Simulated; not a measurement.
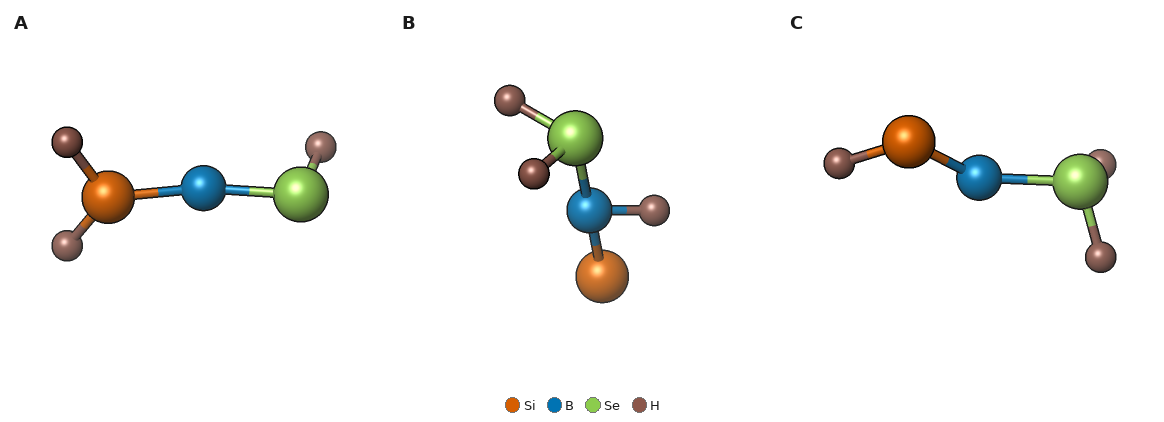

3 stationary structures of one formula. Geometries: PBE0-D4/def2-TZVP. Electronic energies: r2SCAN-D4/def2-TZVPP, without zero-point energy. No frequency run is at hand to confirm each as a minimum.

**Rank them by energy, lowest first.**

A is lowest; B lies 169.5 kJ/mol above it, C lies 236.3 kJ/mol above it.

Timing: 3 timed runs behind this (r2SCAN-D4/def2-TZVPP; inputs of 6 atoms) needed 3.6 to 4.2 s of wall time each, on 2 threads of Arm Neoverse V2. The hosts were shared, and the program was a development build.
